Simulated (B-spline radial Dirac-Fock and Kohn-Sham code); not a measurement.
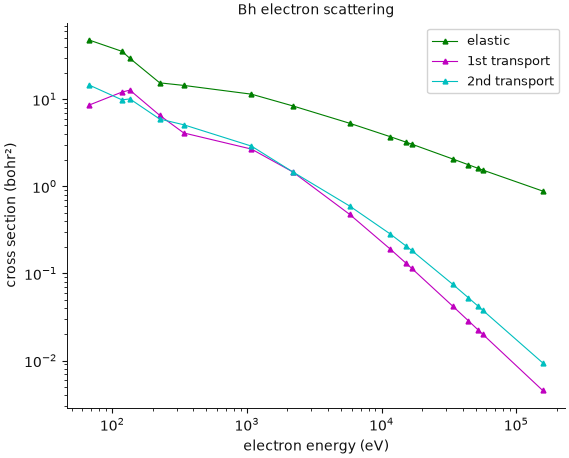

Fig. 1. Integrated elastic and transport cross sections for electrons against energy. System: the bohrium atom. Computed with a radial B-spline solver: Dirac partial waves in the static Dirac–Fock field with Furness–McCarthy exchange, no polarisation or absorption.

What can be read from it?

The elastic and first transport cross sections are 47.7 and 8.59 bohr² at 67.6 eV, 3.73 and 0.192 bohr² at 11.5 keV and 0.883 and 0.00454 bohr² at 157 keV. Their ratio goes from 5.5 through a lowest value of 2.3 at 135 eV and then grows to 190 as the scattering turns forward. The model is rough under about 200 eV.
